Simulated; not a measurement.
# Electronic density of states of liquid 1,4-dioxane at 340 K

Liquid 1,4-dioxane at 340 K. The cell, 182 atoms, is a snapshot of molecular dynamics with a classical force field. Calculated with the RPBE functional (a plane-wave cutoff of 420 eV and the Γ point alone). The curves show what each element contributes.

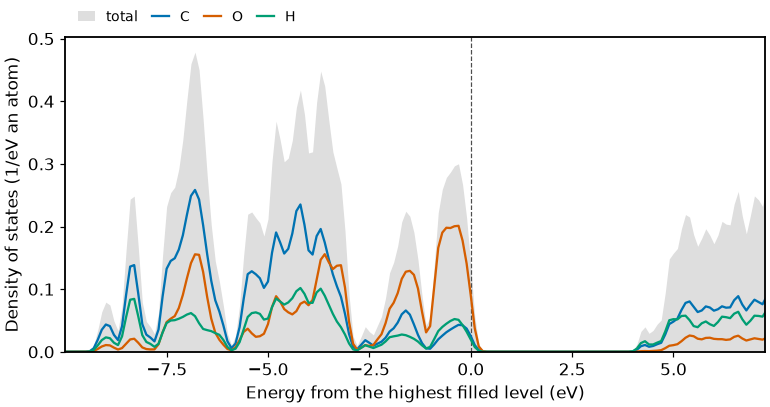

The gap between the highest filled and the lowest empty level is 4.3 eV. Only the Γ point was run; other k-points may narrow this a little. The uppermost 1.5 eV of filled states are mostly O p (about 70 %), then H s (15 %) and C p (15 %). In the first eV above the gap, H s has the largest share (about 35 %). The coloured curves come from projections on atomic orbitals, which miss part of the empty states. Gaps from RPBE are as a rule too small. This cell is one sample of the disorder; single levels at the edges of the gap, and with them its width, differ from sample to sample.

The run (SCF and DOS, RPBE+D3(BJ), H4C2O, 182 atoms, k-mesh 1×1×1, cutoff 420 eV) took 37 s on 4 threads of Arm Neoverse V1, shared host.
